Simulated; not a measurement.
# ReSbP: what a guessed cell relaxes into, part 3 of 3

Where does this trial cell of ReSbP go when cell and atoms are let free?

DFT PBE, scalar-relativistic, plane waves, PAW.

### Step 5. Spin check on a coarse mesh

Contents of input.yaml:

```yaml
crystal:
  lattice:
    - [3.6867665448, 0.0, 0.0]
    - [0.0, 3.6867665448, 0.0]
    - [0.0, 0.0, 5.1706474635]
  atoms:
    - { symbol: Re, position: [0.0, 0.0, 0.5], spin: 1.0 }
    - { symbol: Sb, position: [0.0, 0.0, 0.0] }
    - { symbol: P, position: [0.5, 0.5, 0.0] }
basis:
  ecutwfc: 420
kpoints:
  mp_grid: { grid: [6, 6, 4] }
hamiltonian:
  xc: pbe
scf:
  occupations: { method: gaussian, width: 0.1 }
  lower_state_search: "off"
output:
  forces: true
  stress: true
  eigenvalues: true
  populations: true
magnetization:
  spin_polarized: true
```

Run with:

```console
$ dft run input.yaml --threads 1 --pin off --max-ram 2560MiB --backend cpu --events-out ev --progress --plain --runs-dir out
```

The program printed (excerpt; [...] marks lines left out):

```text
[...]
SCF converged after 15 iterations
Magnetization: 2.5928 μB (18.7964 up, 16.2036 down)
Absolute magnetization: 2.7051 μB (∫|ρ↑−ρ↓|, with the PAW one-centre terms)
Spin contamination: 0.0591 ħ² per cell (⟨S²⟩ above its minimum at these occupations)
Per-site moments (μB) at R_I (Å): [(1.8031990998075287, 1.066446039346875), (-0.0167175408604539, 1.066446039346875), (0.0844266635848565, 1.0753617700979083)]
[...]
        1.463366       0.000000       0.000000
        0.000000       1.463366       0.000000
        0.000000       0.000000       7.287329
  P = ⅓ Tr σ = 3.4047 GPa (34.047 kbar)
--- Band table (eV; the first three rows and the last of 60) ---
[... band rows left out ...]
[...]
--- Löwdin populations: 3 sites ---
  site symbol       q [e]    m [muB]
     0     Re     14.8560     2.5349
     1     Sb     14.6090    -0.0570
     2      P      5.2728     0.0892
  spilling = 0.007491 (of n_electrons = 35.000000)
```

It took 17 s on 1 thread of Arm Neoverse N1, shared host; peak memory 0.38 GiB.

By site:

```
atom  moment in the atom's sphere (μB)  Löwdin electrons
 Re1                              1.80             14.86
 Sb2                             -0.02             14.61
  P3                              0.08              5.27
```

The Löwdin counts miss 0.26 of the 35 electrons, which the atomic orbitals do not span, so they are no charges.

The same cell is solved with trial moments on Re. The largest site moment that stays is 1.80 μB and the cell's total 2.59 μB. The workflow keeps spin only above 0.25 μB on a site, so spin is kept from here on.

### Step 6. Final relaxation

The end of the coarse run is made exact in the group found at a tolerance of 0.06 Å and reduced to its primitive cell.

Contents of input.yaml:

```yaml
crystal:
  lattice:
    - [3.6867665448, 0.0, 0.0]
    - [0.0, 3.6867665448, 0.0]
    - [0.0, 0.0, 5.1706474635]
  atoms:
    - { symbol: Re, position: [0.0, 0.0, 0.5], spin: 1.98 }
    - { symbol: Sb, position: [0.0, 0.0, 0.0] }
    - { symbol: P, position: [0.5, 0.5, 0.0] }
basis:
  ecutwfc: 420
kpoints:
  mp_grid: { grid: [12, 12, 10] }
hamiltonian:
  xc: pbe
scf:
  occupations: { method: gaussian, width: 0.1 }
output:
  forces: true
  stress: true
  eigenvalues: true
  populations: true
magnetization:
  spin_polarized: true
relax:
  adjacent_minimum: "off"
  f_tol: 0.01
  max_steps: 80
  cell: { stress_tol: 0.05 }
```

Run with:

```console
$ dft run input.yaml --threads 1 --pin off --max-ram 2560MiB --backend cpu --events-out ev --progress --plain --runs-dir out
```

The program printed:

```text
Warning: RAYON_NUM_THREADS=1 ignored (pool sized by the plan → 1); use --threads N
[... 10 set-up lines as earlier in the session ...]
Crystal: 3 atoms, lattice volume = 70.281 Å³
Basis set: ecut = 420 eV, 1393 PW (Γ), exchange–correlation on 50×50×72 points (8 copies of the dense FFT grid, shifted against one another)
Bands: 23, of which v1, the nominal top of the filled ones, is band 18 counted from 1 (17 counted from 0)
[... 1 set-up line as earlier in the session ...]
Space group: P4/mmm (ITA 123), of the structure as read, at distance tolerance 4.1e-5 Å
Magnetic group: BNS 123.339 (UNI 999), of the structure as read, at distance tolerance 4.1e-5 Å
k-points: 168 of 1440
[... 7 set-up lines as earlier in the session ...]
Initial density: superposition of atomic densities (chi_scale 0.1, normalization cell)
Starting moments: Σ|m| = 1.98 μB on 1 of 3 sites
[... 2 set-up lines as earlier in the session ...]
iter 1 solved again at ethr=1.10e-3 eV; its pass at ethr=3.10e-3 eV (dr2=3.86e-1 eV) is discarded
SCF iter   1: F=—  HF=-18101.980089 eV  |F-HF|=—  |Δ(HF+E_count)|=         —  Δρ=1.66e-2 (↑1.57e-2 ↓1.66e-2)  dr2=3.90e-1  dr2_m=5.24e-2  M=1.942 μB ∫|m|=2.043 μB  β_m=0.30  ethr=1.10e-3  ⟨swp⟩=1.2  Hψ=47559  notcnv=0
Mixer restart at iter 1: flushing history
preconditioner: auto → Kerker (q_TF=auto, 2.429 Å⁻¹)  [metal: Δε(μ)=0.002 eV  Ē_g=6.664 eV  σ=0.100 eV  W_gap=0.01  n_scr=18 (ndim 8)  ℏωp=18.3 eV  f_vac=0.000  D(μ)=3.97/eV (n_scr^D=36)]
spin=Collinear: Kerker preconditioning applied to the charge; magnetization (m = ρ↑ − ρ↓) channel mixes plain (no charge-response kernel on spin).
SCF iter   2: F=—  HF=-18102.019243 eV  |F-HF|=—  |Δ(HF+E_count)|=   3.92e-2  Δρ=1.27e-2 (↑1.21e-2 ↓1.27e-2)  dr2=2.33e-1  dr2_m=3.26e-2  M=1.962 μB ∫|m|=2.073 μB  β_m=0.65  ethr=1.10e-3  ⟨swp⟩=1.7  Hψ=8310  notcnv=0
SCF iter   3: F=—  HF=-18102.145459 eV  |F-HF|=—  |Δ(HF+E_count)|=         —  Δρ=5.07e-3 (↑5.07e-3 ↓3.92e-3)  dr2=1.82e-2  dr2_m=1.06e-2  M=2.193 μB ∫|m|=2.328 μB  β_m=0.65  ethr=6.65e-4  ⟨swp⟩=2.4  Hψ=14123  notcnv=0  defer=1
Mixer restart at iter 3: flushing history
SCF iter   4: F=—  HF=-18102.145621 eV  |F-HF|=—  |Δ(HF+E_count)|=   1.61e-4  Δρ=2.84e-3 (↑2.79e-3 ↓2.84e-3)  dr2=3.03e-3  dr2_m=4.34e-3  M=2.261 μB ∫|m|=2.397 μB  β_m=0.82  ethr=5.19e-5  ⟨swp⟩=2.0  Hψ=11278  notcnv=0  defer=2
SCF iter   5: F=—  HF=-18102.147919 eV  |F-HF|=—  |Δ(HF+E_count)|=   2.30e-3  Δρ=8.28e-4 (↑4.21e-4 ↓8.28e-4)  dr2=8.60e-4  dr2_m=1.83e-4  M=2.333 μB ∫|m|=2.474 μB  β_m=0.91  ethr=8.65e-6  ⟨swp⟩=2.4  Hψ=13601  notcnv=0  defer=73
SCF iter   6: F=—  HF=-18102.147895 eV  |F-HF|=—  |Δ(HF+E_count)|=   2.37e-5  Δρ=2.10e-4 (↑2.10e-4 ↓1.40e-4)  dr2=8.92e-5  dr2_m=8.34e-6  M=2.338 μB ∫|m|=2.480 μB  β_m=0.96  ethr=2.46e-6  ⟨swp⟩=2.1  Hψ=10523  notcnv=0  defer=78
SCF iter   7: F=—  HF=-18102.147942 eV  |F-HF|=—  |Δ(HF+E_count)|=         —  Δρ=5.24e-5 (↑5.02e-5 ↓5.24e-5)  dr2=5.68e-6  dr2_m=5.05e-7  M=2.343 μB ∫|m|=2.485 μB  β_m=0.96  ethr=2.55e-7  ⟨swp⟩=2.8  Hψ=14375  notcnv=0  defer=81
Mixer restart at iter 7: flushing history
SCF iter   8: F=—  HF=-18102.147943 eV  |F-HF|=—  |Δ(HF+E_count)|=   3.32e-7  Δρ=2.22e-5 (↑2.04e-5 ↓2.22e-5)  dr2=1.37e-6  dr2_m=7.04e-8  M=2.343 μB ∫|m|=2.485 μB  β_m=0.98  ethr=1.62e-8  ⟨swp⟩=2.0  Hψ=12336  notcnv=0  defer=81
SCF iter   9: F=—  HF=-18102.147943 eV  |F-HF|=—  |Δ(HF+E_count)|=   2.86e-7  Δρ=1.13e-5 (↑9.62e-6 ↓1.13e-5)  dr2=4.77e-7  dr2_m=1.39e-8  M=2.343 μB ∫|m|=2.485 μB  β_m=0.99  ethr=3.91e-9  ⟨swp⟩=2.0  Hψ=12430  notcnv=0  defer=81
SCF iter  10: F=—  HF=-18102.147943 eV  |F-HF|=—  |Δ(HF+E_count)|=   1.54e-7  Δρ=3.40e-6 (↑2.95e-6 ↓3.40e-6)  dr2=8.73e-8  dr2_m=2.82e-10  M=2.344 μB ∫|m|=2.486 μB  β_m=0.99  ethr=1.36e-9  ⟨swp⟩=2.6  Hψ=12247  notcnv=0  defer=81
SCF iter  11: F=—  HF=-18102.147943 eV  |F-HF|=—  |Δ(HF+E_count)|=   4.95e-9  Δρ=1.57e-6 (↑1.51e-6 ↓1.57e-6)  dr2=8.89e-9  dr2_m=7.02e-11  M=2.344 μB ∫|m|=2.486 μB  β_m=0.93  ethr=2.49e-10  ⟨swp⟩=2.0  Hψ=9960  notcnv=0  defer=81
SCF iter  12: F=-18102.147943 eV  HF=-18102.147943 eV  |F-HF|=1.83e-8  |Δ(HF+E_count)|=   1.40e-8  Δρ=2.20e-6 (↑1.30e-6 ↓2.20e-6)  dr2=2.09e-8  dr2_m=4.31e-10  M=2.344 μB ∫|m|=2.485 μB  ethr=2.54e-11  ⟨swp⟩=4.4  Hψ=32085  notcnv=0
SCF 1 converged in 12 iterations: F = -18102.147943 eV  dr2 = 2.09e-8
relax step   1: F+E_penalty+E_count = -18102.14794298 eV  Δ(F+E_penalty+E_count) = +0.000e0 eV  max|allowed force component| = 5.588e-31 eV/Å  Δτ_max = 0.0000 Å  P = +2.913 GPa  Ω = 70.281 Å³  (12 SCF iters, dr2 threshold 1.00e-7 eV, accepted)
[... 22 lines left out ...]
relax step   2: F+E_penalty+E_count = -18102.16497341 eV  Δ(F+E_penalty+E_count) = -1.703e-2 eV  max|allowed force component| = 2.958e-30 eV/Å  Δτ_max = 0.0000 Å  P = -1.635 GPa  Ω = 74.269 Å³  energy of the carried Pulay correction = -1.349e-3 eV  (11 SCF iters, dr2 threshold 3.00e-7 eV, accepted)
[... 18 lines left out ...]
relax step   3: F+E_penalty+E_count = -18102.18085044 eV  Δ(F+E_penalty+E_count) = -1.588e-2 eV  max|allowed force component| = 2.712e-30 eV/Å  Δτ_max = 0.0000 Å  P = -0.248 GPa  Ω = 72.802 Å³  energy of the carried Pulay correction = -8.617e-4 eV  (10 SCF iters, dr2 threshold 3.00e-7 eV, accepted)
[... 11 lines left out ...]
relax step   4: F+E_penalty+E_count = -18102.18126482 eV  Δ(F+E_penalty+E_count) = -4.144e-4 eV  max|allowed force component| = 9.795e-30 eV/Å  Δτ_max = 0.0000 Å  P = -0.006 GPa  Ω = 72.586 Å³  energy of the carried Pulay correction = -7.894e-4 eV  (7 SCF iters, dr2 threshold 3.00e-7 eV, accepted)
[... 12 lines left out ...]
relax step   5: F+E_penalty+E_count = -18102.18203800 eV  Δ(F+E_penalty+E_count) = -7.732e-4 eV  max|allowed force component| = 1.144e-29 eV/Å  Δτ_max = 0.0000 Å  P = -0.007 GPa  Ω = 72.586 Å³  stress off target by 7.90e-3 GPa  SCF on the basis re-selected at this cell (its energy is not comparable with the rows above)  (8 SCF iters)
basis re-selected at this cell: Δ(F+E_penalty+E_count) = -7.732e-4 eV, ΔP = -0.002 GPa vs the last step (what re-selecting the basis moved, of the pressure what is left beyond the Pulay correction that the steps carried, after the strain that the cell walked since its last selection, with what the two solves' SCF thresholds leave and, on support functions, any second-order correction that the steps lacked; it is no measure of the basis error at this ecutwfc). This SCF's stress stands 7.90e-3 GPa from its target on what of the cell is left free (relax.cell.stress_tol is 5.00e-2 GPa) and its largest allowed force component is 1.14e-29 eV/Å (relax.f_tol is 1.00e-2 eV/Å): within both
SCF converged after 8 iterations
Magnetization: 2.5168 μB (18.7584 up, 16.2416 down)
Absolute magnetization: 2.6606 μB (∫|ρ↑−ρ↓|, with the PAW one-centre terms)
Spin contamination: 0.0741 ħ² per cell (⟨S²⟩ above its minimum at these occupations)
Per-site moments (μB) at R_I (Å): [(1.8490479871528698, 1.0914535862524608), (-0.031975872082888504, 1.0802664652134961), (0.0676990577603058, 1.0802664652134961)]
Free energy (F): -18102.182038 eV
Harris-Foulkes:  -18102.182038 eV  (|F-HF|=0.00e0)
Internal energy: -18102.168580 eV  (E = F + TS)
E sigma→0 (E₀):  -18102.175309 eV
Entropy (-TS):   -0.013458 eV (-4.486 meV/atom)
Fermi energy:    10.398294 eV
--- Per-component energies (eV) ---
  E_band       = -411.760847
  E_kinetic    = 810.793089
  E_local      = -3226.807276  (includes V_loc(G=0)·N_el)
  E_nonlocal   = 453.907926
  E_hartree    = 1327.036710
  E_xc         = -597.653993
  E_vxc        = -453.231443  (∫ρ·V_xc dr)
  E_paw        = -13807.591528  (= ΣΔE_a)
  E_vpaw       = -650.496459  (= ΣTr[D̂ρ^β])
  E_aug_tail   = -0.000076  (compensation charges beyond the density's cutoff)
  E_ewald      = -3061.853432
  E_smearing   = -0.013458  (= −TS)
  E_closure    = 0.000000  (closes the sum)
  Σ components = -18102.182038   (vs F -18102.182038, Δ=0.00e0)
--- Forces (eV/Å), atoms counted from 1 ---
  atom   1  Re    -0.00000000    -0.00000000     0.00000000
  atom   2  Sb     0.00000000     0.00000000     0.00000000
  atom   3  P      0.00000000    -0.00000000    -0.00000000
  max |Σ_I F_I| component: 7.10e-30 eV/Å
--- Stress (GPa, compression-positive) ---
       -0.007897      -0.000000      -0.000000
       -0.000000      -0.007897       0.000000
       -0.000000       0.000000      -0.005998
  P = ⅓ Tr σ = -0.0073 GPa (-0.073 kbar)
--- Band table (eV; the first three rows and the last of 336) ---
  k-point 0 ↑: bands = ["-69.8221", "-31.8911", "-31.8412", "-31.8412", "-18.9940", "-18.9899", "-18.8809", "-18.8304", "-18.8304", "-3.4789", "4.8451", "5.8541", "6.7932", "6.7932", "7.1270", "8.4978", "9.1692", "9.1692", "9.8931", "11.2771", "12.6124", "13.6579", "16.4806"]
  k-point 1 ↑: bands = ["-69.8221", "-31.8918", "-31.8412", "-31.8412", "-18.9940", "-18.9899", "-18.8783", "-18.8303", "-18.8303", "-3.4583", "4.7758", "5.6418", "6.7533", "6.7533", "7.4038", "8.5041", "9.2368", "9.2368", "9.8936", "10.9540", "13.0620", "13.6163", "16.4856"]
  k-point 2 ↑: bands = ["-69.8221", "-31.8936", "-31.8412", "-31.8412", "-18.9939", "-18.9899", "-18.8714", "-18.8298", "-18.8298", "-3.4029", "4.4786", "5.4843", "6.6568", "6.6568", "7.7551", "8.5210", "9.4080", "9.4080", "9.8947", "10.6311", "13.5111", "13.8161", "16.4886"]
  k-point 167 ↓: bands = ["-68.8432", "-30.7647", "-30.4911", "-30.4911", "-19.0255", "-18.9608", "-18.8485", "-18.8485", "-18.8412", "0.6658", "1.4259", "3.6979", "3.6979", "6.1632", "8.2310", "10.7912", "10.7912", "11.7324", "12.0366", "12.0822", "12.0822", "12.9802", "19.6979"]
--- Relaxed structure (4 steps of the walk, 4 accepted, 1 SCFs on fresh bases) ---
  F+E_penalty+E_count = -18102.18203800 eV   max|allowed force component| = 1.144e-29 eV/Å   (the final SCF, on the basis selected at the relaxed cell)
  cell:  # Å, volume = 72.5864 Å³
    - [3.703581784440653, -8.602883857456608e-35, 0.0]
    - [-8.602883857456608e-35, 3.703581784440653, 0.0]
    - [0.0, 0.0, 5.291896175769507]
  atoms:
    - { symbol: Re, position: [-1.0845926644547184e-36, -2.7048391288949116e-37, 0.5] }
    - { symbol: Sb, position: [5.024411387760588e-36, -2.7367232836559517e-37, 0.0] }
    - { symbol: P, position: [0.49999999999999994, 0.49999999999999994, 0.0] }
--- Löwdin populations: 3 sites ---
  site symbol       q [e]    m [muB]
     0     Re     14.8379     2.5140
     1     Sb     14.6133    -0.0857
     2      P      5.2928     0.0716
  spilling = 0.007317 (of n_electrons = 35.000000)
```

It took 6.3 min on 1 thread of Arm Neoverse N1, shared host; peak memory 0.67 GiB.

Relaxation path:

| step | E - E(step 1) (eV/cell) | largest force component (eV/Å) | pressure (GPa) | volume (Å³) |
| --- | --- | --- | --- | --- |
| 1 | 0.0000 | 0.0000 | 2.91 | 70.28 |
| 2 | -0.0170 | 0.0000 | -1.64 | 74.27 |
| 3 | -0.0329 | 0.0000 | -0.25 | 72.80 |
| 4 | -0.0333 | 0.0000 | -0.01 | 72.59 |
| 5 | -0.0341 | 0.0000 | -0.01 | 72.59 |

Step 1 is the start. Step 5 repeats the geometry before it on a plane-wave basis chosen anew for that cell, so its energy need not be comparable with the rows above.

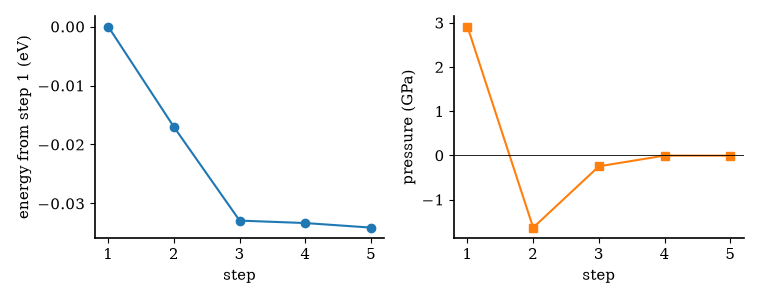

Energy and pressure along the relaxation.

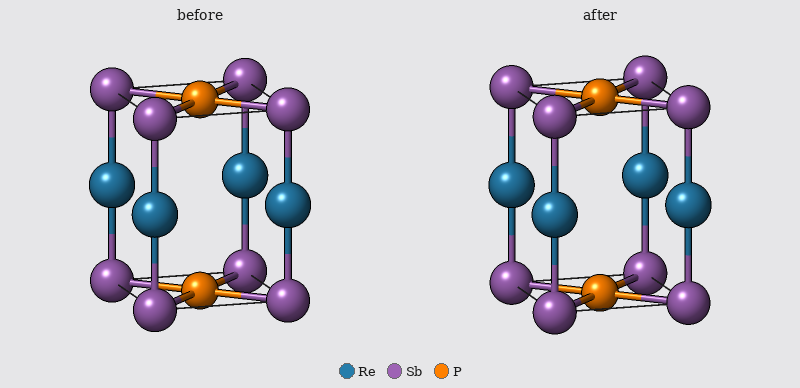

Before and after, at one scale.

|  | before | after | change |
| --- | --- | --- | --- |
| a (Å) | 3.687 | 3.704 | +0.5 % |
| b (Å) | 3.687 | 3.704 | +0.5 % |
| c (Å) | 5.171 | 5.292 | +2.3 % |
| volume (Å³/atom) | 23.43 | 24.20 | +3.3 % |
| shortest distance (Å) | 2.585 | 2.619 | +1.3 % |
| space group (0.01 Å) | P4/mmm | P4/mmm | same |

The run keeps the 16 symmetry operations of the start, so it could not have lowered the symmetry.

Site by site:

```
atom  moment in the atom's sphere (μB)  Löwdin electrons
 Re1                              1.85             14.84
 Sb2                             -0.03             14.61
  P3                              0.07              5.29
```

The Löwdin counts miss 0.26 of the 35 electrons, which the atomic orbitals do not span, so they are no charges.

### Step 7. Outcome

The summary covers parts 1 to 3. Changes of volume or cell count from the first structure of part 1.

| quantity | value |
| --- | --- |
| symmetry at the end (tolerance 0.05 Å) | space group P4/mmm (No. 123) |
| conventional cell | a = 3.704 Å, b = 3.704 Å, c = 5.292 Å, α = 90.00°, β = 90.00°, γ = 90.00° |
| volume | 24.20 Å³/atom |
| energy over the elements, black P | +2.02 eV/atom |
| gap on the mesh | none (metal) |
| total moment | 2.52 μB/cell |

The space group P4/mmm (No. 123) is kept, and the volume per atom grows by 13.3 % from the first guess. The formation energy is positive, so the separate elements lie lower. No finished test with a distortion of lower symmetry is shown, so the end may be a saddle point. Spin-orbit coupling is left out for Re, Sb. Other magnetic orders were not searched.
